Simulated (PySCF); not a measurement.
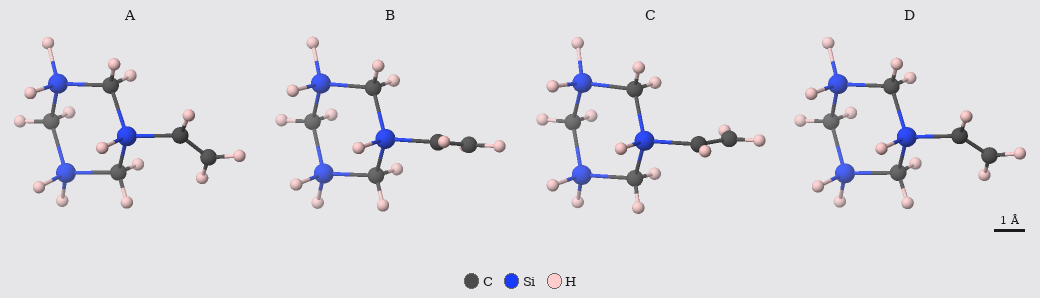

4 geometries from one relaxation of C$_{5}$H$_{14}$Si$_{3}$, in shuffled order. The picture is a ball-and-stick view, seen at a tilt.

The start comes from GFN2-xTB. Its atoms were then displaced at random by about 0.01 Å.

Method: PBE0-D3(BJ)/def2-SVP geometry optimisation, gas phase (PySCF). 

Q: Order the frames from highest to lowest energy.

A: C, B, D, A. They are steps 0, 8, 11, 17, at +0.330 eV, +0.054 eV, +0.024 eV relative to the last. The largest move after the best rigid fit is that of an H atom, 1.65 Å. Largest moves by element: H 1.65 Å, C 0.64 Å, Si 0.19 Å. Among the contacts that change: C–Si 1.936 → 1.884 Å, C–H 1.058 → 1.103 Å, C–Si 1.907 → 1.874 Å, H–Si 1.471 → 1.500 Å. Bond angles that change, for instance: C–C–H 125.8° → 122.3°, Si–C–H 106.4° → 109.5°, C–Si–H 110.9° → 108.0°. Among other motions, torsion angles change about C–Si by about 60°. Over 17 geometry steps the energy falls by 0.330 eV.

Timing: the PBE0-D3(BJ)/def2-SVP geometry optimisation behind this (22 atoms in its input) took 12 min of wall time on one thread of Arm Neoverse N1, with a peak memory of 0.94 GiB. The host was shared with other jobs, which can slow a run.
